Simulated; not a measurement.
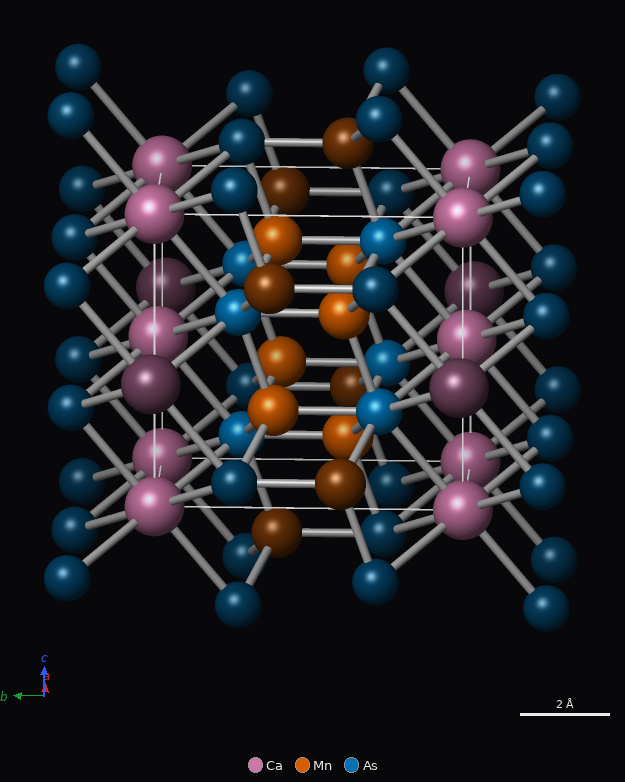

Figure 1. The input geometry (ball-and-stick view of the cell of the calculation, seen at an oblique angle; neighbours outside the cell are drawn fainter).

Single-point calculation of CaMn₂As₂ (part 1 of 2)

- system: CaMn₂As₂ (P-3m1, 10 atoms in the cell)
- method: DFT PBE, scalar-relativistic, plane waves, PAW, spin-polarised

Figures and captions count atoms from 1; the log counts them from 0 in places.

The input
```yaml
crystal:
  lattice:
    - [-3.9808692643, 0.0, 0.0]
    - [0.0, 0.0, -6.9949284475]
    - [-1.0e-10, -6.895067824, 0.0]
  atoms:
    - { symbol: Ca, position: [0.0, 0.0, 0.0] }
    - { symbol: Mn, position: [0.0, -0.6148470276, -0.3333333333], spin: 3.5 }
    - { symbol: Mn, position: [-0.5, -0.3851529724, -0.1666666667], spin: -3.5 }
    - { symbol: As, position: [-0.5, -0.7288365513, -0.1666666667] }
    - { symbol: As, position: [0.0, -0.2711634487, -0.3333333333] }
    - { symbol: Ca, position: [0.5, 0.0, 0.5] }
    - { symbol: Mn, position: [0.5, -0.6148470276, 0.1666666667], spin: -3.5 }
    - { symbol: Mn, position: [0.0, -0.3851529724, 0.3333333333], spin: 3.5 }
    - { symbol: As, position: [0.0, -0.7288365513, 0.3333333333] }
    - { symbol: As, position: [0.5, -0.2711634487, 0.1666666667] }
basis:
  ecutwfc: 420
  ecutrho_ratio: 4
kpoints:
  mp_grid: { grid: [8, 6, 6] }
hamiltonian:
  xc: pbe
scf:
  occupations: { method: gaussian, width: 0.05 }
  lower_state_search: "off"
output:
  forces: true
  stress: true
  eigenvalues: true
  populations: true
magnetization:
  spin_polarized: true
```

Run as:
```bash
dft run input.yaml --threads 4 --pin off --max-ram 10240MiB --backend cpu --events-out ev --progress --plain --runs-dir out
```

Log
```
Engine: dft, x86_64-unknown-linux-gnu
Pseudopotentials: kind: paw
Pseudopotential: Ca, paw, valence charge 10, recommended cutoff 420 eV (normal), Ca.paw
Pseudopotential: Mn, paw, valence charge 15, recommended cutoff 420 eV (normal), Mn.paw
Pseudopotential: As, paw, valence charge 15, recommended cutoff 420 eV (normal), As.paw
Functional definition: PBE
  parameter kappa = 0.804
  parameter beta = 0.06672455060314922
  exchange = pbe_x(kappa = kappa, mu = beta*pi^2/3)
  correlation = pbe_c(beta = beta)
Crystal: 10 atoms, lattice volume = 191.999 Å³
Basis set: ecut = 420 eV, 3777 PW (Γ), exchange–correlation on 54×96×96 points (8 copies of the dense FFT grid, shifted against one another)
Bands: 93, of which v1, the nominal top of the filled ones, is band 70 counted from 1 (69 counted from 0)
Symmetry: 4 space group operations
Space group: P2/m (ITA 10), of the structure as read, at distance tolerance 5.8e-5 Å
Magnetic group: BNS 10.49 (UNI 56), of the structure as read, at distance tolerance 5.8e-5 Å
k-points: 100 of 288
Non-local potential: Ca, projectors of the file, l = 0: 3, l = 1: 2, l = 2: 2
Non-local potential: Mn, projectors of the file, l = 0: 3, l = 1: 2, l = 2: 3, l = 3: 1
Non-local potential: As, projectors of the file, l = 0: 2, l = 1: 2, l = 2: 3, l = 3: 1
PAW form: soft (Blöchl's): semilocal exchange-correlation on the pseudo side does not see the compensation charge
PAW one-centre angular grid: Ca, 110 points (default); XC on 64 Gauss nodes
PAW one-centre angular grid: Mn, 590 points (default); XC on 64 Gauss nodes
PAW one-centre angular grid: As, 590 points (default); XC on 64 Gauss nodes
Initial density: superposition of atomic densities (chi_scale 0.1, normalization cell, long waves kept (reshape's long-wave potential 0.10 eV rms))
Starting moments: Σ|m| = 14 μB on 4 of 10 sites
Starting magnetic order: antiferromagnet; a translation exchanges its spin sublattices: spin-degenerate at every k-point
Initial wavefunctions: pseudopotential atomic-orbital guess
Functional: x = pbe(κ = 0.804, μ = 0.2195149727645171), c = pbe(β = 0.06672455060314922)
the translation (0.5, 0, 0.5) carries every atom to within crystal.symmetry.tolerance of an atom of its element with the starting moment reversed, but both spin channels are solved: the dense FFT box has an odd point count along it
SCF iter   1: F=—  HF=-38662.113636 eV  |F-HF|=—  |Δ(HF+E_count)|=         —  Δρ=4.66e-2 (↑4.66e-2 ↓4.66e-2)  dr2=1.77e1  dr2_m=1.93e-1  M=-0.000 μB ∫|m|=12.933 μB  β_m=0.30  ethr=3.10e-3  ⟨swp⟩=6.4  Hψ=74269  notcnv=0  defer=726
preconditioner: auto → Kerker (q_TF=auto, 2.588 Å⁻¹)  [metal: Δε(μ)=0.005 eV  Ē_g=6.373 eV  σ=0.050 eV  W_gap=0.06  n_scr=66 (ndim 8)  ℏωp=19.3 eV  f_vac=0.000  D(μ)=10.45/eV (n_scr^D=90)]
spin=Collinear: Kerker preconditioning applied to the charge; magnetization (m = ρ↑ − ρ↓) channel mixes plain (no charge-response kernel on spin).
SCF iter   2: F=—  HF=-38659.819456 eV  |F-HF|=—  |Δ(HF+E_count)|=    2.29e0  Δρ=1.86e-2 (↑1.86e-2 ↓1.86e-2)  dr2=5.25e0  dr2_m=4.15e-2  M=-0.000 μB ∫|m|=13.864 μB  β_m=0.30  ethr=3.10e-3  ⟨swp⟩=3.0  Hψ=28894  notcnv=0  defer=2914
SCF iter   3: F=—  HF=-38659.270458 eV  |F-HF|=—  |Δ(HF+E_count)|=   5.49e-1  Δρ=1.31e-2 (↑1.31e-2 ↓1.31e-2)  dr2=2.39e0  dr2_m=2.23e-2  M=-0.000 μB ∫|m|=13.901 μB  β_m=0.30  ethr=3.10e-3  ⟨swp⟩=2.4  Hψ=18133  notcnv=0  defer=2908
Mixer restart at iter 3: flushing history
spin-set hold released at iteration 3 (the charge has settled, or the pull on large starting moments outlasts its swing): the magnetisation degrees of freedom join the quasi-Newton model from the next iteration; the mixer history was flushed
SCF iter   4: F=—  HF=-38659.007519 eV  |F-HF|=—  |Δ(HF+E_count)|=   2.63e-1  Δρ=9.96e-3 (↑9.96e-3 ↓9.96e-3)  dr2=1.44e0  dr2_m=1.50e-2  M=0.000 μB ∫|m|=13.996 μB  β_m=0.65  ethr=1.71e-3  ⟨swp⟩=2.0  Hψ=17320  notcnv=0  defer=2912
SCF iter   5: F=—  HF=-38658.695593 eV  |F-HF|=—  |Δ(HF+E_count)|=   3.12e-1  Δρ=4.87e-3 (↑4.87e-3 ↓4.77e-3)  dr2=1.40e-1  dr2_m=1.42e-2  M=-0.001 μB ∫|m|=14.330 μB  β_m=0.69  ethr=1.03e-3  ⟨swp⟩=3.6  Hψ=30482  notcnv=0  defer=2890
SCF iter   6: F=—  HF=-38658.690797 eV  |F-HF|=—  |Δ(HF+E_count)|=   4.80e-3  Δρ=4.46e-3 (↑4.24e-3 ↓4.46e-3)  dr2=1.84e-1  dr2_m=3.46e-3  M=0.003 μB ∫|m|=14.486 μB  β_m=0.69  ethr=1.00e-4  ⟨swp⟩=3.5  Hψ=37215  notcnv=0  defer=2846
SCF iter   7: F=—  HF=-38658.674757 eV  |F-HF|=—  |Δ(HF+E_count)|=   1.60e-2  Δρ=1.85e-3 (↑1.85e-3 ↓1.14e-3)  dr2=1.92e-2  dr2_m=6.10e-4  M=-0.014 μB ∫|m|=14.545 μB  β_m=0.75  ethr=1.00e-4  ⟨swp⟩=2.7  Hψ=22894  notcnv=0  defer=2812
SCF iter   8: F=—  HF=-38658.681505 eV  |F-HF|=—  |Δ(HF+E_count)|=   6.75e-3  Δρ=3.87e-3 (↑3.87e-3 ↓3.75e-3)  dr2=1.41e-1  dr2_m=6.87e-4  M=0.049 μB ∫|m|=14.542 μB  β_m=0.51  ethr=1.37e-5  ⟨swp⟩=2.1  Hψ=30427  notcnv=0  defer=2811  recentre
SCF iter   9: F=—  HF=-38658.674049 eV  |F-HF|=—  |Δ(HF+E_count)|=   7.46e-3  Δρ=7.64e-4 (↑7.64e-4 ↓6.89e-4)  dr2=5.25e-3  dr2_m=2.94e-5  M=-0.008 μB ∫|m|=14.551 μB  β_m=0.58  ethr=1.37e-5  ⟨swp⟩=2.0  Hψ=22082  notcnv=0  defer=2814
SCF iter  10: F=—  HF=-38658.674023 eV  |F-HF|=—  |Δ(HF+E_count)|=   2.60e-5  Δρ=1.89e-4 (↑1.66e-4 ↓1.89e-4)  dr2=3.96e-4  dr2_m=8.48e-6  M=-0.001 μB ∫|m|=14.557 μB  β_m=0.69  ethr=3.75e-6  ⟨swp⟩=1.8  Hψ=17445  notcnv=0  defer=2812
SCF iter  11: F=—  HF=-38658.674145 eV  |F-HF|=—  |Δ(HF+E_count)|=   1.22e-4  Δρ=1.63e-4 (↑1.63e-4 ↓1.57e-4)  dr2=1.57e-4  dr2_m=1.50e-5  M=0.000 μB ∫|m|=14.558 μB  β_m=0.84  ethr=2.83e-7  ⟨swp⟩=2.0  Hψ=20814  notcnv=0  defer=2812
SCF iter  12: F=—  HF=-38658.674163 eV  |F-HF|=—  |Δ(HF+E_count)|=   1.78e-5  Δρ=3.49e-5 (↑3.49e-5 ↓3.24e-5)  dr2=7.33e-6  dr2_m=3.20e-7  M=0.000 μB ∫|m|=14.551 μB  β_m=0.92  ethr=1.12e-7  ⟨swp⟩=2.0  Hψ=20186  notcnv=0  defer=2812
SCF iter  13: F=—  HF=-38658.674155 eV  |F-HF|=—  |Δ(HF+E_count)|=   7.76e-6  Δρ=2.73e-5 (↑2.54e-5 ↓2.73e-5)  dr2=5.28e-6  dr2_m=5.32e-8  M=-0.000 μB ∫|m|=14.550 μB  β_m=0.96  ethr=5.24e-9  ⟨swp⟩=2.0  Hψ=26825  notcnv=0  defer=2812
SCF iter  14: F=—  HF=-38658.674154 eV  |F-HF|=—  |Δ(HF+E_count)|=   4.75e-7  Δρ=1.11e-5 (↑1.11e-5 ↓1.05e-5)  dr2=1.12e-6  dr2_m=6.63e-9  M=0.000 μB ∫|m|=14.550 μB  β_m=0.82  ethr=3.77e-9  ⟨swp⟩=2.0  Hψ=20608  notcnv=0  defer=2812
SCF iter  15: F=—  HF=-38658.674154 eV  |F-HF|=—  |Δ(HF+E_count)|=   1.17e-7  Δρ=3.82e-6 (↑3.81e-6 ↓3.82e-6)  dr2=1.79e-7  dr2_m=4.11e-10  M=0.000 μB ∫|m|=14.550 μB  β_m=0.91  ethr=7.99e-10  ⟨swp⟩=2.0  Hψ=17971  notcnv=0  defer=2812
SCF iter  16: F=-38658.674154 eV  HF=-38658.674154 eV  |F-HF|=1.62e-8  |Δ(HF+E_count)|=   6.87e-9  Δρ=7.01e-7 (↑7.01e-7 ↓6.18e-7)  dr2=9.05e-9  dr2_m=1.16e-10  M=-0.000 μB ∫|m|=14.550 μB  ethr=7.14e-11  ⟨swp⟩=10.7  Hψ=86194  notcnv=0
SCF 1 converged in 16 iterations: F = -38658.674154 eV  dr2 = 9.05e-9
  greatest PAW one-centre occupation: 1.002 electrons in one spin orbital (limit 2), on the Mn atom at site 7 (counted from 0), in its partial waves of l = 1
```

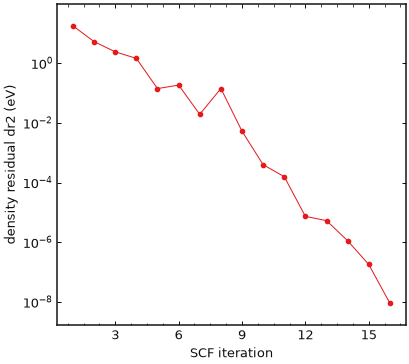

Figure 2. Convergence of the self-consistent field: density residual dr2 against the SCF iteration. The residual comes down, with one marked jump up, by a factor of about 7, at step 8.

```
SCF converged after 16 iterations
Magnetization: -0.0000 μB (70.0000 up, 70.0000 down)
Absolute magnetization: 14.5683 μB (∫|ρ↑−ρ↓|, with the PAW one-centre terms)
Spin contamination: 7.1248 ħ² per cell (⟨S²⟩ above its minimum at these occupations)
Per-site moments (μB) at R_I (Å): [(0.0006462909009204523, 1.229234245483401), (3.1832476584217138, 0.9916673427318162), (-3.1832482381018155, 0.9916673427318162), (-0.007472079230435619, 0.9916673427318162), (0.007472139047970003, 0.9916673427318162), (-0.0006465427646064247, 1.2292342454834013), (-3.183248238101815, 0.9916673427318162), (3.183247658421714, 0.9916673427318162), (0.007472139047970904, 0.9916673427318162), (-0.0074720792304351445, 0.9916673427318162)]
Free energy (F): -38658.674154 eV
Harris-Foulkes:  -38658.674154 eV  (|F-HF|=1.62e-8)
Internal energy: -38658.669720 eV  (E = F + TS)
E sigma→0 (E₀):  -38658.671937 eV
Entropy (-TS):   -0.004434 eV (-0.443 meV/atom)
Fermi energy:    11.494722 eV
--- Per-component energies (eV) ---
  E_band       = -2209.213663
  E_kinetic    = 2196.389131
  E_local      = -18904.065522  (includes V_loc(G=0)·N_el)
  E_nonlocal   = -1567.188585
  E_hartree    = 8865.162694
  E_xc         = -1049.269612
  E_vxc        = -1245.955556  (∫ρ·V_xc dr)
  E_paw        = -14272.983873  (= ΣΔE_a)
  E_vpaw       = -418.721988  (= ΣTr[D̂ρ^β])
  E_aug_tail   = -0.000022  (compensation charges beyond the density's cutoff)
  E_ewald      = -13926.713930
  E_smearing   = -0.004434  (= −TS)
  E_closure    = 0.000000  (closes the sum)
  Σ components = -38658.674154   (vs F -38658.674154, Δ=0.00e0)
--- Forces (eV/Å), atoms counted from 1 ---
  atom   1  Ca     0.00000000     0.00000000     0.00000000
  atom   2  Mn    -0.00000000    -0.25727450     0.32576972
  atom   3  Mn     0.00000000     0.25729219    -0.32578064
  atom   4  As     0.00000000     0.06423570     0.79626469
  atom   5  As    -0.00000000    -0.06423974    -0.79626086
  atom   6  Ca     0.00000000     0.00000000     0.00000000
  atom   7  Mn    -0.00000000    -0.25729219     0.32578064
  atom   8  Mn     0.00000000     0.25727450    -0.32576972
  atom   9  As     0.00000000     0.06423974     0.79626086
  atom  10  As    -0.00000000    -0.06423570    -0.79626469
  max |Σ_I F_I| component: 1.11e-16 eV/Å
--- Stress (GPa, compression-positive) ---
        6.167424      -0.000000      -0.000000
       -0.000000       6.139696      -0.643089
       -0.000000      -0.643088       6.110366
  P = ⅓ Tr σ = 6.1392 GPa (61.392 kbar)
--- Band table (eV; the first three rows and the last of 200) ---
```

The PBE single point behind this (10 atoms in its input) needed 43 s on 4 threads of Intel Xeon 6975P-C (Granite Rapids), with a peak memory of 2.4 GiB. The host was shared, so the time is rough. The program was a development build.
